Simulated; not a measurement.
Molecular dynamics, with input and output: C2H3NSi (part 1 of 3)

The run: molecular dynamics of C2H3NSi. Method and program: UKS revPBE-D4/def2-SVP.

It belongs to a series of runs on one base structure; here: dynamics from the highest image of the converged band. Figures and captions count atoms from 1; the log counts them from 0 in places.

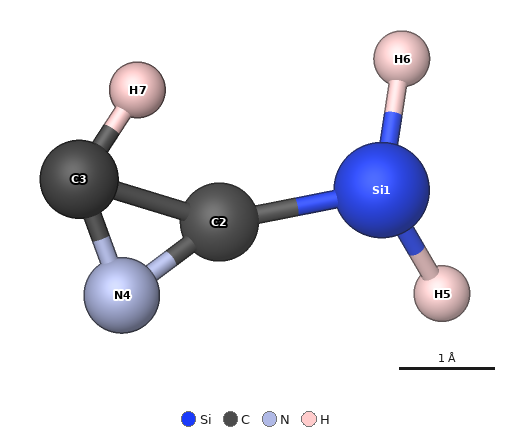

The structure as given in the input (ball-and-stick view, seen at an oblique angle; atoms are numbered from 1 in the order of the input). Bond lengths as drawn: C–C 1.69 Å, C–H 1.15 Å, C–N 1.32 to 1.36 Å, C–Si 1.77 Å and H–Si 1.50 Å.

**Results in brief**

- outcome: finished
- mean temperature over the second half: 1167 K
- trajectory: 200 steps, 100 fs
- ensemble: nve
- temperature in the input: 100.0 K
- time step: 0.5 fs
- potential energy (last step): −11477.8454 eV
- mean-field energy (last step): −11477.3976 eV
- largest force (length of the vector) (last step): 5.025 eV/Å
- hardware: 2 threads of Intel Xeon @ 2.50GHz (Skylake/Cascade Lake), 16 GiB of memory available, shared host
- wall time: 5.4 min (CPU time 10 min)
- peak memory: 0.2 GiB

So short a trajectory is not equilibrated.

**Input**
```yaml
crystal:
  periodic: [false, false, false]
  atoms:
    - { symbol: Si, position_ang: [-0.434816, 1.164905, -0.525949] }
    - { symbol: C, position_ang: [0.062229, -0.48629, -0.149213] }
    - { symbol: C, position_ang: [1.11297, -1.544678, 0.640498] }
    - { symbol: "N", position_ang: [0.461072, -1.744191, -0.491116] }
    - { symbol: H, position_ang: [-1.636868, 1.175327, -1.426806] }
    - { symbol: H, position_ang: [-0.587991, 1.998223, 0.71329] }
    - { symbol: H, position_ang: [1.023404, -0.563297, 1.239295] }
magnetization:
  spin_polarized: true
basis:
  gaussian: { orbitals: def2-SVP }
hamiltonian:
  xc: revpbe
  dispersion: d4
md:
  timestep: 0.5
  n_steps: 200
  ensemble: nve
  temperature: 100.0
  initial_velocities: maxwell_boltzmann
  seed: 3751
```

Run as:
```bash
dft run input.yaml --threads 2 --pin off --max-ram 3072MiB --backend cpu --events-out ev --progress --plain --runs-dir out
```

**The program's output**
```
Engine: dft, x86_64-unknown-linux-gnu
Functional definition: revPBE
  parameter kappa = 1.245
  parameter beta = 0.06672455060314922
  exchange = pbe_x(kappa = kappa, mu = beta*pi^2/3)
  correlation = pbe_c(beta = beta)
858 factors; their error is unknown
mean field evaluation 1: about -11470.4293 eV, gradient 3.3e1 eV
mean field evaluation 2: about -11439.9521 eV, gradient 7.5e1 eV
mean field evaluation 4: about -11474.3330 eV, gradient 2.1e1 eV
mean field evaluation 8: about -11476.9450 eV, gradient 1.2e-1 eV
mean field evaluation 16: about -11476.8754 eV, gradient 4.8e-4 eV
mean field -11476.87539358 eV, -421.7673914087 hartree, gradient 3.9e-5 eV, S^2 0.000000; 1 other end points of the search recorded, 0 dependent functions left out
the calculation of the forces begins
reference -11476.87542774 eV, -421.7673926637 hartree; 18, 18 occupied and 57, 57 virtual orbitals, 858 factors
md step     0: t =     0.00 fs  T =   100.0 K  F+E_penalty+E_count = -11477.34024728 eV  E_kin = 0.064630 eV  conserved = -11477.27561728 eV  (46 SCF iters)
these checks for a lower state are left out or cut short: starts, cluster_reference, orbital_swaps, neighbouring_geometries, increment
858 factors; their error is unknown
mean field -11476.87513659 eV, -421.7673819645 hartree, gradient 1.0e-5 eV, S^2 0.000000; 0 other end points of the search recorded, 0 dependent functions left out
the calculation of the forces begins
reference -11476.87517077 eV, -421.7673832206 hartree; 18, 18 occupied and 57, 57 virtual orbitals, 858 factors
md step     1: t =     0.50 fs  T =    99.3 K  F+E_penalty+E_count = -11477.33977365 eV  E_kin = 0.064160 eV  conserved = -11477.27561359 eV  (40 SCF iters)
[... from here on the SCF iterations and repeated set-up lines of each step are left out, up to the last step ...]
md step     2: t =     1.00 fs  T =    96.8 K  F+E_penalty+E_count = -11477.33815090 eV  E_kin = 0.062549 eV  conserved = -11477.27560193 eV  (40 SCF iters)
md step     3: t =     1.50 fs  T =    92.8 K  F+E_penalty+E_count = -11477.33556654 eV  E_kin = 0.059983 eV  conserved = -11477.27558361 eV  (39 SCF iters)
md step     4: t =     2.00 fs  T =    87.8 K  F+E_penalty+E_count = -11477.33231274 eV  E_kin = 0.056752 eV  conserved = -11477.27556113 eV  (40 SCF iters)
md step     5: t =     2.50 fs  T =    82.3 K  F+E_penalty+E_count = -11477.32874901 eV  E_kin = 0.053211 eV  conserved = -11477.27553769 eV  (40 SCF iters)
md step     6: t =     3.00 fs  T =    77.0 K  F+E_penalty+E_count = -11477.32525376 eV  E_kin = 0.049738 eV  conserved = -11477.27551559 eV  (40 SCF iters)
md step     7: t =     3.50 fs  T =    72.2 K  F+E_penalty+E_count = -11477.32217705 eV  E_kin = 0.046679 eV  conserved = -11477.27549804 eV  (39 SCF iters)
md step     8: t =     4.00 fs  T =    68.6 K  F+E_penalty+E_count = -11477.31979610 eV  E_kin = 0.044309 eV  conserved = -11477.27548681 eV  (40 SCF iters)
md step     9: t =     4.50 fs  T =    66.2 K  F+E_penalty+E_count = -11477.31828760 eV  E_kin = 0.042805 eV  conserved = -11477.27548252 eV  (40 SCF iters)
md step    10: t =     5.00 fs  T =    65.3 K  F+E_penalty+E_count = -11477.31771841 eV  E_kin = 0.042234 eV  conserved = -11477.27548450 eV  (40 SCF iters)
md step    11: t =     5.50 fs  T =    65.9 K  F+E_penalty+E_count = -11477.31805576 eV  E_kin = 0.042565 eV  conserved = -11477.27549112 eV  (40 SCF iters)
md step    12: t =     6.00 fs  T =    67.6 K  F+E_penalty+E_count = -11477.31919204 eV  E_kin = 0.043692 eV  conserved = -11477.27549976 eV  (40 SCF iters)
md step    13: t =     6.50 fs  T =    70.4 K  F+E_penalty+E_count = -11477.32098032 eV  E_kin = 0.045471 eV  conserved = -11477.27550906 eV  (40 SCF iters)
md step    14: t =     7.00 fs  T =    73.9 K  F+E_penalty+E_count = -11477.32326608 eV  E_kin = 0.047749 eV  conserved = -11477.27551706 eV  (40 SCF iters)
md step    15: t =     7.50 fs  T =    78.0 K  F+E_penalty+E_count = -11477.32591623 eV  E_kin = 0.050394 eV  conserved = -11477.27552256 eV  (40 SCF iters)
md step    16: t =     8.00 fs  T =    82.5 K  F+E_penalty+E_count = -11477.32883703 eV  E_kin = 0.053311 eV  conserved = -11477.27552568 eV  (39 SCF iters)
md step    17: t =     8.50 fs  T =    87.3 K  F+E_penalty+E_count = -11477.33197846 eV  E_kin = 0.056453 eV  conserved = -11477.27552567 eV  (40 SCF iters)
md step    18: t =     9.00 fs  T =    92.5 K  F+E_penalty+E_count = -11477.33533426 eV  E_kin = 0.059811 eV  conserved = -11477.27552359 eV  (40 SCF iters)
md step    19: t =     9.50 fs  T =    98.1 K  F+E_penalty+E_count = -11477.33893157 eV  E_kin = 0.063411 eV  conserved = -11477.27552008 eV  (39 SCF iters)
md step    20: t =    10.00 fs  T =   104.1 K  F+E_penalty+E_count = -11477.34282169 eV  E_kin = 0.067306 eV  conserved = -11477.27551568 eV  (39 SCF iters)
md step    21: t =    10.50 fs  T =   110.7 K  F+E_penalty+E_count = -11477.34707177 eV  E_kin = 0.071561 eV  conserved = -11477.27551070 eV  (39 SCF iters)
md step    22: t =    11.00 fs  T =   118.0 K  F+E_penalty+E_count = -11477.35175975 eV  E_kin = 0.076255 eV  conserved = -11477.27550519 eV  (39 SCF iters)
md step    23: t =    11.50 fs  T =   126.1 K  F+E_penalty+E_count = -11477.35697271 eV  E_kin = 0.081474 eV  conserved = -11477.27549921 eV  (49 SCF iters, 3 dispersion substeps)
md step    24: t =    12.00 fs  T =   135.1 K  F+E_penalty+E_count = -11477.36280734 eV  E_kin = 0.087315 eV  conserved = -11477.27549251 eV  (39 SCF iters, 3 dispersion substeps)
md step    25: t =    12.50 fs  T =   145.3 K  F+E_penalty+E_count = -11477.36937264 eV  E_kin = 0.093888 eV  conserved = -11477.27548486 eV  (39 SCF iters, 3 dispersion substeps)
md step    26: t =    13.00 fs  T =   156.8 K  F+E_penalty+E_count = -11477.37679367 eV  E_kin = 0.101318 eV  conserved = -11477.27547580 eV  (39 SCF iters, 3 dispersion substeps)
md step    27: t =    13.50 fs  T =   169.8 K  F+E_penalty+E_count = -11477.38521775 eV  E_kin = 0.109753 eV  conserved = -11477.27546477 eV  (39 SCF iters, 3 dispersion substeps)
md step    28: t =    14.00 fs  T =   184.7 K  F+E_penalty+E_count = -11477.39482332 eV  E_kin = 0.119372 eV  conserved = -11477.27545088 eV  (39 SCF iters, 3 dispersion substeps)
md step    29: t =    14.50 fs  T =   201.8 K  F+E_penalty+E_count = -11477.40583298 eV  E_kin = 0.130400 eV  conserved = -11477.27543287 eV  (39 SCF iters, 3 dispersion substeps)
md step    30: t =    15.00 fs  T =   221.4 K  F+E_penalty+E_count = -11477.41853100 eV  E_kin = 0.143122 eV  conserved = -11477.27540915 eV  (39 SCF iters, 3 dispersion substeps)
md step    31: t =    15.50 fs  T =   244.3 K  F+E_penalty+E_count = -11477.43328529 eV  E_kin = 0.157906 eV  conserved = -11477.27537911 eV  (38 SCF iters, 3 dispersion substeps)
md step    32: t =    16.00 fs  T =   271.1 K  F+E_penalty+E_count = -11477.45056738 eV  E_kin = 0.175226 eV  conserved = -11477.27534178 eV  (38 SCF iters, 3 dispersion substeps)
md step    33: t =    16.50 fs  T =   302.8 K  F+E_penalty+E_count = -11477.47096987 eV  E_kin = 0.195675 eV  conserved = -11477.27529530 eV  (39 SCF iters, 3 dispersion substeps)
md step    34: t =    17.00 fs  T =   340.4 K  F+E_penalty+E_count = -11477.49522021 eV  E_kin = 0.219980 eV  conserved = -11477.27524062 eV  (38 SCF iters, 3 dispersion substeps)
md step    35: t =    17.50 fs  T =   385.3 K  F+E_penalty+E_count = -11477.52417597 eV  E_kin = 0.248997 eV  conserved = -11477.27517922 eV  (39 SCF iters, 3 dispersion substeps)
md step    36: t =    18.00 fs  T =   439.0 K  F+E_penalty+E_count = -11477.55880826 eV  E_kin = 0.283694 eV  conserved = -11477.27511411 eV  (39 SCF iters, 3 dispersion substeps)
md step    37: t =    18.50 fs  T =   503.0 K  F+E_penalty+E_count = -11477.60016640 eV  E_kin = 0.325117 eV  conserved = -11477.27504911 eV  (38 SCF iters, 3 dispersion substeps)
md step    38: t =    19.00 fs  T =   579.2 K  F+E_penalty+E_count = -11477.64932836 eV  E_kin = 0.374338 eV  conserved = -11477.27498991 eV  (39 SCF iters, 3 dispersion substeps)
md step    39: t =    19.50 fs  T =   669.0 K  F+E_penalty+E_count = -11477.70733394 eV  E_kin = 0.432391 eV  conserved = -11477.27494341 eV  (38 SCF iters, 3 dispersion substeps)
md step    40: t =    20.00 fs  T =   773.9 K  F+E_penalty+E_count = -11477.77510319 eV  E_kin = 0.500185 eV  conserved = -11477.27491820 eV  (37 SCF iters, 3 dispersion substeps)
md step    41: t =    20.50 fs  T =   895.0 K  F+E_penalty+E_count = -11477.85333482 eV  E_kin = 0.578410 eV  conserved = -11477.27492500 eV  (37 SCF iters, 3 dispersion substeps)
md step    42: t =    21.00 fs  T =  1032.6 K  F+E_penalty+E_count = -11477.94237649 eV  E_kin = 0.667399 eV  conserved = -11477.27497705 eV  (37 SCF iters, 3 dispersion substeps)
md step    43: t =    21.50 fs  T =  1186.7 K  F+E_penalty+E_count = -11478.04205905 eV  E_kin = 0.766969 eV  conserved = -11477.27509020 eV  (37 SCF iters, 3 dispersion substeps)
md step    44: t =    22.00 fs  T =  1355.7 K  F+E_penalty+E_count = -11478.15149302 eV  E_kin = 0.876212 eV  conserved = -11477.27528076 eV  (37 SCF iters, 3 dispersion substeps)
md step    45: t =    22.50 fs  T =  1536.9 K  F+E_penalty+E_count = -11478.26885171 eV  E_kin = 0.993291 eV  conserved = -11477.27556065 eV  (37 SCF iters, 3 dispersion substeps)
md step    46: t =    23.00 fs  T =  1725.6 K  F+E_penalty+E_count = -11478.39119932 eV  E_kin = 1.115264 eV  conserved = -11477.27593488 eV  (34 SCF iters, 3 dispersion substeps)
md step    47: t =    23.50 fs  T =  1915.6 K  F+E_penalty+E_count = -11478.51441996 eV  E_kin = 1.238025 eV  conserved = -11477.27639546 eV  (36 SCF iters, 3 dispersion substeps)
md step    48: t =    24.00 fs  T =  2098.7 K  F+E_penalty+E_count = -11478.63331116 eV  E_kin = 1.356393 eV  conserved = -11477.27691780 eV  (36 SCF iters, 3 dispersion substeps)
md step    49: t =    24.50 fs  T =  2265.9 K  F+E_penalty+E_count = -11478.74189369 eV  E_kin = 1.464432 eV  conserved = -11477.27746187 eV  (46 SCF iters, 3 dispersion substeps)
md step    50: t =    25.00 fs  T =  2407.5 K  F+E_penalty+E_count = -11478.83393804 eV  E_kin = 1.555961 eV  conserved = -11477.27797752 eV  (37 SCF iters, 3 dispersion substeps)
md step    51: t =    25.50 fs  T =  2514.7 K  F+E_penalty+E_count = -11478.90363861 eV  E_kin = 1.625226 eV  conserved = -11477.27841282 eV  (37 SCF iters, 3 dispersion substeps)
md step    52: t =    26.00 fs  T =  2580.2 K  F+E_penalty+E_count = -11478.94631645 eV  E_kin = 1.667593 eV  conserved = -11477.27872346 eV  (37 SCF iters, 3 dispersion substeps)
md step    53: t =    26.50 fs  T =  2599.6 K  F+E_penalty+E_count = -11478.95902606 eV  E_kin = 1.680147 eV  conserved = -11477.27887866 eV  (38 SCF iters, 3 dispersion substeps)
md step    54: t =    27.00 fs  T =  2571.7 K  F+E_penalty+E_count = -11478.94097567 eV  E_kin = 1.662110 eV  conserved = -11477.27886538 eV  (37 SCF iters, 3 dispersion substeps)
md step    55: t =    27.50 fs  T =  2498.9 K  F+E_penalty+E_count = -11478.89369635 eV  E_kin = 1.615007 eV  conserved = -11477.27868949 eV  (38 SCF iters, 3 dispersion substeps)
md step    56: t =    28.00 fs  T =  2386.8 K  F+E_penalty+E_count = -11478.82093249 eV  E_kin = 1.542557 eV  conserved = -11477.27837576 eV  (38 SCF iters, 3 dispersion substeps)
md step    57: t =    28.50 fs  T =  2244.0 K  F+E_penalty+E_count = -11478.72825555 eV  E_kin = 1.450290 eV  conserved = -11477.27796584 eV  (38 SCF iters, 3 dispersion substeps)
md step    58: t =    29.00 fs  T =  2080.9 K  F+E_penalty+E_count = -11478.62242139 eV  E_kin = 1.344906 eV  conserved = -11477.27751546 eV  (38 SCF iters, 3 dispersion substeps)
md step    59: t =    29.50 fs  T =  1908.4 K  F+E_penalty+E_count = -11478.51051314 eV  E_kin = 1.233424 eV  conserved = -11477.27708873 eV  (38 SCF iters, 3 dispersion substeps)
md step    60: t =    30.00 fs  T =  1736.3 K  F+E_penalty+E_count = -11478.39894953 eV  E_kin = 1.122197 eV  conserved = -11477.27675286 eV  (39 SCF iters, 3 dispersion substeps)
md step    61: t =    30.50 fs  T =  1571.9 K  F+E_penalty+E_count = -11478.29246081 eV  E_kin = 1.015893 eV  conserved = -11477.27656790 eV  (41 SCF iters, 3 dispersion substeps)
md step    62: t =    31.00 fs  T =  1418.3 K  F+E_penalty+E_count = -11478.19319857 eV  E_kin = 0.916626 eV  conserved = -11477.27657255 eV  (53 SCF iters, 3 dispersion substeps)
md step    63: t =    31.50 fs  T =  1274.1 K  F+E_penalty+E_count = -11478.10022777 eV  E_kin = 0.823466 eV  conserved = -11477.27676135 eV  (53 SCF iters, 3 dispersion substeps)
md step    64: t =    32.00 fs  T =  1133.7 K  F+E_penalty+E_count = -11478.00974834 eV  E_kin = 0.732689 eV  conserved = -11477.27705897 eV  (58 SCF iters, 3 dispersion substeps)
md step    65: t =    32.50 fs  T =   988.9 K  F+E_penalty+E_count = -11477.91644557 eV  E_kin = 0.639147 eV  conserved = -11477.27729824 eV  (41 SCF iters, 3 dispersion substeps)
md step    66: t =    33.00 fs  T =   834.0 K  F+E_penalty+E_count = -11477.81623470 eV  E_kin = 0.538995 eV  conserved = -11477.27724019 eV  (41 SCF iters, 3 dispersion substeps)
md step    67: t =    33.50 fs  T =   670.4 K  F+E_penalty+E_count = -11477.70997879 eV  E_kin = 0.433298 eV  conserved = -11477.27668033 eV  (40 SCF iters, 3 dispersion substeps)
md step    68: t =    34.00 fs  T =   511.9 K  F+E_penalty+E_count = -11477.60647091 eV  E_kin = 0.330836 eV  conserved = -11477.27563484 eV  (39 SCF iters, 3 dispersion substeps)
md step    69: t =    34.50 fs  T =   382.8 K  F+E_penalty+E_count = -11477.52190374 eV  E_kin = 0.247430 eV  conserved = -11477.27447408 eV  (39 SCF iters, 3 dispersion substeps)
md step    70: t =    35.00 fs  T =   309.9 K  F+E_penalty+E_count = -11477.47406218 eV  E_kin = 0.200283 eV  conserved = -11477.27377955 eV  (38 SCF iters, 3 dispersion substeps)
md step    71: t =    35.50 fs  T =   308.9 K  F+E_penalty+E_count = -11477.47355207 eV  E_kin = 0.199632 eV  conserved = -11477.27392009 eV  (39 SCF iters, 3 dispersion substeps)
md step    72: t =    36.00 fs  T =   376.7 K  F+E_penalty+E_count = -11477.51823545 eV  E_kin = 0.243488 eV  conserved = -11477.27474718 eV  (47 SCF iters, 3 dispersion substeps)
md step    73: t =    36.50 fs  T =   494.4 K  F+E_penalty+E_count = -11477.59528962 eV  E_kin = 0.319540 eV  conserved = -11477.27574988 eV  (38 SCF iters, 3 dispersion substeps)
md step    74: t =    37.00 fs  T =   637.9 K  F+E_penalty+E_count = -11477.68875763 eV  E_kin = 0.412276 eV  conserved = -11477.27648126 eV  (38 SCF iters, 3 dispersion substeps)
md step    75: t =    37.50 fs  T =   788.6 K  F+E_penalty+E_count = -11477.78649377 eV  E_kin = 0.509692 eV  conserved = -11477.27680187 eV  (38 SCF iters, 3 dispersion substeps)
md step    76: t =    38.00 fs  T =   937.4 K  F+E_penalty+E_count = -11477.88269440 eV  E_kin = 0.605871 eV  conserved = -11477.27682328 eV  (37 SCF iters, 3 dispersion substeps)
md step    77: t =    38.50 fs  T =  1082.8 K  F+E_penalty+E_count = -11477.97653799 eV  E_kin = 0.699806 eV  conserved = -11477.27673218 eV  (38 SCF iters, 3 dispersion substeps)
md step    78: t =    39.00 fs  T =  1226.6 K  F+E_penalty+E_count = -11478.06942798 eV  E_kin = 0.792759 eV  conserved = -11477.27666924 eV  (37 SCF iters, 3 dispersion substeps)
md step    79: t =    39.50 fs  T =  1370.9 K  F+E_penalty+E_count = -11478.16273611 eV  E_kin = 0.886041 eV  conserved = -11477.27669554 eV  (38 SCF iters, 3 dispersion substeps)
md step    80: t =    40.00 fs  T =  1516.1 K  F+E_penalty+E_count = -11478.25666818 eV  E_kin = 0.979853 eV  conserved = -11477.27681524 eV  (37 SCF iters, 3 dispersion substeps)
md step    81: t =    40.50 fs  T =  1660.3 K  F+E_penalty+E_count = -11478.35004750 eV  E_kin = 1.073046 eV  conserved = -11477.27700137 eV  (36 SCF iters, 3 dispersion substeps)
md step    82: t =    41.00 fs  T =  1800.1 K  F+E_penalty+E_count = -11478.44061993 eV  E_kin = 1.163402 eV  conserved = -11477.27721816 eV  (37 SCF iters, 3 dispersion substeps)
md step    83: t =    41.50 fs  T =  1931.2 K  F+E_penalty+E_count = -11478.52554595 eV  E_kin = 1.248113 eV  conserved = -11477.27743246 eV  (37 SCF iters, 3 dispersion substeps)
md step    84: t =    42.00 fs  T =  2049.0 K  F+E_penalty+E_count = -11478.60188799 eV  E_kin = 1.324270 eV  conserved = -11477.27761837 eV  (37 SCF iters, 3 dispersion substeps)
md step    85: t =    42.50 fs  T =  2149.5 K  F+E_penalty+E_count = -11478.66699998 eV  E_kin = 1.389241 eV  conserved = -11477.27775901 eV  (37 SCF iters, 3 dispersion substeps)
md step    86: t =    43.00 fs  T =  2229.5 K  F+E_penalty+E_count = -11478.71877408 eV  E_kin = 1.440926 eV  conserved = -11477.27784832 eV  (37 SCF iters, 3 dispersion substeps)
```
